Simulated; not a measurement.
# C₃H₆: geometry at several levels, part 2 of 2

The task, for C₃H₆: geometry at several levels.

Gaussian bases. Earlier steps stand in the parts before.

## (7) Relaxation, PBE0-D4/def2-TZVPP

input.yaml

```yaml
crystal:
  periodic: [false, false, false]
  atoms:
    - { symbol: C, position_ang: [0.85599911, 0.15752065, 0.0562134] }
    - { symbol: C, position_ang: [-0.28409034, -0.80135422, -0.19455694] }
    - { symbol: C, position_ang: [-0.57190735, 0.6438003, 0.1383278] }
    - { symbol: H, position_ang: [1.42685398, 0.05546673, 0.99280133] }
    - { symbol: H, position_ang: [1.46719107, 0.47709659, -0.80274118] }
    - { symbol: H, position_ang: [-0.46009073, -1.14381771, -1.22665623] }
    - { symbol: H, position_ang: [-0.50040079, -1.56546254, 0.56887927] }
    - { symbol: H, position_ang: [-0.9869653, 0.87748499, 1.13160678] }
    - { symbol: H, position_ang: [-0.94658965, 1.29915522, -0.66392424] }
basis:
  gaussian: { orbitals: def2-TZVPP }
hamiltonian:
  xc: pbe0
  dispersion: d4
relax:
  f_tol: 0.002
  max_steps: 150
```

On the command line:

```
$ dft run input.yaml --threads 2 --pin off --max-ram 5120MiB --backend cpu --events-out ev --progress --plain --runs-dir out
```

The log of the run, shortened:

```text
Warning: RAYON_NUM_THREADS=2 ignored (pool sized by the plan → 2); use --threads N
[...]
Functional definition: PBE0
[...]
894 factors; their error is unknown
[...]
mean field -3205.24907659 eV, -117.7907309687 hartree, gradient 6.9e-5 eV, S^2 0.000000; 0 other end points of the search recorded, 0 dependent functions left out
[...]
reference -3205.24910301 eV, -117.7907319398 hartree; 12, 12 occupied and 165, 165 virtual orbitals, 894 factors
relax step   1: F+E_penalty+E_count = -3205.33973263 eV  Δ(F+E_penalty+E_count) = +0.000e0 eV  max|allowed force component| = 5.926e-1 eV/Å  Δτ_max = 0.0000 Å  (24 SCF iters, accepted)
[...]
relax step   4: F+E_penalty+E_count = -3205.38709403 eV  Δ(F+E_penalty+E_count) = -6.300e-6 eV  max|allowed force component| = 2.061e-3 eV/Å  Δτ_max = 0.0003 Å  (28 SCF iters, accepted)
[...]
Total energy: -3205.38712034 eV, -117.7958039831 hartree
Atom 0 at     0.848373     0.156113     0.055715 Å, force    -0.000853    -0.000157    -0.000056 eV/Å
Atom 1 at    -0.281556    -0.794209    -0.192828 Å, force     0.000275     0.000789     0.000191 eV/Å
Atom 2 at    -0.566804     0.638062     0.137097 Å, force     0.000558    -0.000634    -0.000136 eV/Å
Atom 3 at     1.404483     0.054335     0.978373 Å, force     0.000181     0.000027    -0.000043 eV/Å
Atom 4 at     1.444238     0.469887    -0.791282 Å, force     0.000172     0.000038     0.000066 eV/Å
Atom 5 at    -0.452851    -1.125652    -1.208565 Å, force    -0.000039    -0.000178     0.000012 eV/Å
Atom 6 at    -0.492598    -1.541210     0.561074 Å, force    -0.000071    -0.000141    -0.000090 eV/Å
Atom 7 at    -0.971522     0.863502     1.115002 Å, force    -0.000097     0.000152    -0.000022 eV/Å
Atom 8 at    -0.931763     1.279063    -0.654636 Å, force    -0.000127     0.000104     0.000077 eV/Å
Dipole moment:    -0.000002    -0.000000    -0.000000 e Å
```

It took 5.9 s on 2 threads of AMD EPYC 9B45 (Zen 5), shared host; peak memory 0.33 GiB.

Relaxation path:

```
step  energy from step 1 (eV)  largest force component (eV/Å)
   1                   0.0000                          0.5926
   2                  -0.0431                          0.1638
   3                  -0.0474                          0.0079
   4                  -0.0474                          0.0021
   5                  -0.0474                          0.0009
```

Step 1 is the start.

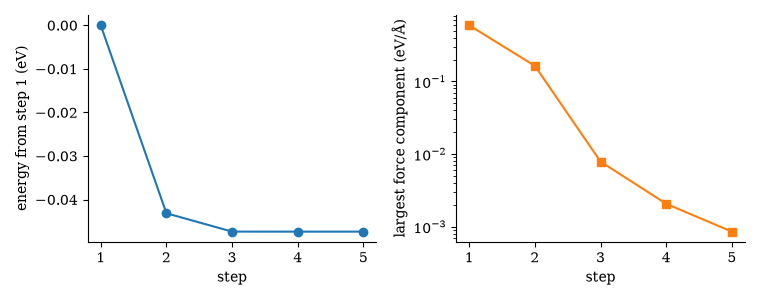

Energy and largest force along the relaxation.

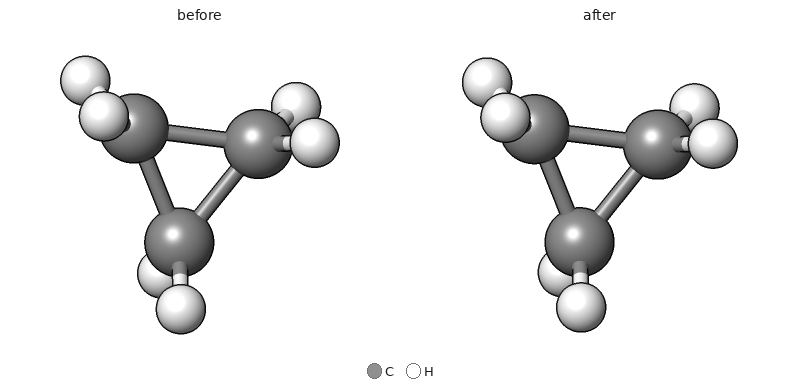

Before and after, at one scale. The change is too small to see at this scale.

Before: Bond lengths: C1–C2 1.511 Å, C1–C3 1.511 Å, C2–C3 1.511 Å, C1–H4 1.102 Å, C1–H5 1.102 Å, C2–H6 1.102 Å, C2–H7 1.102 Å, C3–H8 1.102 Å, C3–H9 1.102 Å. Angles (14 of 18 angles, heavy atoms first): C1–C2–C3 60.0°, C2–C1–C3 60.0°, C1–C3–C2 60.0°, C1–C2–H6 118.3°, C1–C2–H7 118.3°, C3–C2–H6 118.3°, C3–C2–H7 118.3°, C2–C1–H4 118.3°, C2–C1–H5 118.3°, C3–C1–H4 118.3°, C3–C1–H5 118.3°, C1–C3–H8 118.3°, C1–C3–H9 118.3°, C2–C3–H8 118.3°.

After: Bond lengths: C1–C2 1.497 Å, C1–C3 1.497 Å, C2–C3 1.497 Å, C1–H4 1.082 Å, C1–H5 1.082 Å, C2–H6 1.082 Å, C2–H7 1.082 Å, C3–H8 1.082 Å, C3–H9 1.082 Å. Angles (14 of 18 angles, heavy atoms first): C1–C2–C3 60.0°, C2–C1–C3 60.0°, C1–C3–C2 60.0°, C1–C2–H6 118.0°, C1–C2–H7 118.0°, C3–C2–H6 118.0°, C3–C2–H7 118.0°, C2–C1–H4 118.0°, C2–C1–H5 118.0°, C3–C1–H4 118.0°, C3–C1–H5 118.0°, C1–C3–H8 118.0°, C1–C3–H9 118.0°, C2–C3–H8 118.0°.

## (8) Relaxation, MP2/def2-TZVPP

input.yaml

```yaml
crystal:
  periodic: [false, false, false]
  atoms:
    - { symbol: C, position_ang: [0.84837331, 0.15611276, 0.0557148] }
    - { symbol: C, position_ang: [-0.2815558, -0.79420942, -0.19282793] }
    - { symbol: C, position_ang: [-0.56680406, 0.6380624, 0.13709733] }
    - { symbol: H, position_ang: [1.40448251, 0.054335, 0.97837257] }
    - { symbol: H, position_ang: [1.44423837, 0.46988685, -0.79128236] }
    - { symbol: H, position_ang: [-0.45285113, -1.12565242, -1.2085648] }
    - { symbol: H, position_ang: [-0.49259821, -1.54121046, 0.56107427] }
    - { symbol: H, position_ang: [-0.9715224, 0.86350246, 1.11500215] }
    - { symbol: H, position_ang: [-0.9317626, 1.27906284, -0.65463602] }
basis:
  gaussian: { orbitals: def2-TZVPP }
correlation:
  method: mp2
relax:
  f_tol: 0.002
  max_steps: 40
```

On the command line:

```
$ dft run input.yaml --threads 2 --pin off --max-ram 5120MiB --backend cpu --events-out ev --progress --plain --runs-dir out
```

The log of the run, shortened:

```text
Warning: RAYON_NUM_THREADS=2 ignored (pool sized by the plan → 2); use --threads N
[...]
[... 1 set-up line as earlier in the session ...]
[...]
1176 factors; integrals over basis functions are off by at most 2.0e-4 eV
[...]
mean field -3186.57345026 eV, -117.1044143600 hartree, gradient 4.7e-7 eV, S^2 0.000000; 0 other end points of the search recorded, 0 dependent functions left out
3 core orbitals not correlated: weight in the atoms' cores, before any rotation towards them, 1.000 or more for the frozen orbitals, at most 0.000 for the correlated occupied ones
reference -3186.57345026 eV, -117.1044143600 hartree; 9, 9 occupied and 165, 165 virtual orbitals, 1176 factors
second order -14.02871129 eV of doubles, -0.00000000 eV of singles
[...]
relax step   1: F+E_penalty+E_count = -3200.60216154 eV  Δ(F+E_penalty+E_count) = +0.000e0 eV  max|allowed force component| = 4.676e-1 eV/Å  Δτ_max = 0.0000 Å  (38 SCF iters, accepted)
[...]
Total energy: -3200.60604319 eV, -117.6201026387 hartree
Atom 0 at     0.852231     0.156823     0.055968 Å, force    -0.000174    -0.000032    -0.000011 eV/Å
Atom 1 at    -0.282842    -0.797827    -0.193706 Å, force     0.000061     0.000169     0.000041 eV/Å
Atom 2 at    -0.569389     0.640968     0.137722 Å, force     0.000122    -0.000135    -0.000029 eV/Å
Atom 3 at     1.400473     0.053461     0.978677 Å, force     0.000406    -0.000166     0.001101 eV/Å
Atom 4 at     1.440252     0.469289    -0.792112 Å, force     0.000456     0.000325    -0.001044 eV/Å
Atom 5 at    -0.451504    -1.121771    -1.208230 Å, force    -0.000127    -0.000149    -0.001169 eV/Å
Atom 6 at    -0.491286    -1.537595     0.562560 Å, force    -0.000164    -0.000657     0.000973 eV/Å
Atom 7 at    -0.968856     0.860359     1.114931 Å, force    -0.000319     0.000067     0.001139 eV/Å
Atom 8 at    -0.929078     1.276183    -0.655859 Å, force    -0.000261     0.000578    -0.001001 eV/Å
Dipole moment:     0.000000     0.000000     0.000000 e Å
Checks for a lower state left out: cluster_reference
```

Wall time 9.5 s (2 threads of AMD EPYC 9B45 (Zen 5), shared host); peak memory 0.54 GiB.

Relaxation path:

```
step  energy from step 1 (eV)  largest force component (eV/Å)
   1                   0.0000                          0.4676
   2                  -0.0030                          0.2123
   3                  -0.0039                          0.0057
   4                  -0.0039                          0.0012
```

Step 1 is the start.

Before: Bond lengths: C1–C2 1.497 Å, C1–C3 1.497 Å, C2–C3 1.497 Å, C1–H4 1.082 Å, C1–H5 1.082 Å, C2–H6 1.082 Å, C2–H7 1.082 Å, C3–H8 1.082 Å, C3–H9 1.082 Å. Angles (14 of 18 angles, heavy atoms first): C1–C2–C3 60.0°, C2–C1–C3 60.0°, C1–C3–C2 60.0°, C1–C2–H6 118.0°, C1–C2–H7 118.0°, C3–C2–H6 118.0°, C3–C2–H7 118.0°, C2–C1–H4 118.0°, C2–C1–H5 118.0°, C3–C1–H4 118.0°, C3–C1–H5 118.0°, C1–C3–H8 118.0°, C1–C3–H9 118.0°, C2–C3–H8 118.0°.

After: Bond lengths: C1–C2 1.504 Å, C1–C3 1.504 Å, C2–C3 1.504 Å, C1–H4 1.078 Å, C1–H5 1.078 Å, C2–H6 1.078 Å, C2–H7 1.078 Å, C3–H8 1.078 Å, C3–H9 1.078 Å. Angles (14 of 18 angles, heavy atoms first): C1–C2–C3 60.0°, C2–C1–C3 60.0°, C1–C3–C2 60.0°, C1–C2–H6 117.7°, C1–C2–H7 117.7°, C3–C2–H6 117.7°, C3–C2–H7 117.7°, C2–C1–H4 117.7°, C2–C1–H5 117.7°, C3–C1–H4 117.7°, C3–C1–H5 117.7°, C1–C3–H8 117.7°, C1–C3–H9 117.7°, C2–C3–H8 117.7°.

## (9) The levels compared

```
             level  C1–C2 (Å)  C1–C3 (Å)  C2–C3 (Å)  rotational constants (MHz)  dipole (D)  CPU time
         HF/STO-3G     1.5023     1.5023     1.5023         20281, 20281, 12658        0.00     0.8 s
         HF/6-31G*     1.4974     1.4974     1.4974         20430, 20430, 12754        0.00     1.8 s
      LDA/def2-SVP     1.4965     1.4965     1.4965         20125, 20125, 12667        0.00     2.9 s
   PBE-D4/def2-SVP     1.5107     1.5107     1.5107         19890, 19890, 12473        0.00     2.7 s
PBE0-D4/def2-TZVPP     1.4972     1.4972     1.4972         20365, 20365, 12750        0.00      11 s
    MP2/def2-TZVPP     1.5040     1.5040     1.5040         20289, 20289, 12695        0.00      18 s
```

Constants are for the commonest isotopes at the equilibrium geometry; times are CPU times of the relaxations.

## (10) Outcome

This closing draws on all 2 parts.

| quantity | value |
| --- | --- |
| C1–C2 at MP2/def2-TZVPP | 1.504 Å |
| C1–C3 at MP2/def2-TZVPP | 1.504 Å |
| C2–C3 at MP2/def2-TZVPP | 1.504 Å |

What this shows: The C–C distance spreads over 0.014 Å, from LDA/def2-SVP (shortest) to PBE-D4/def2-SVP.
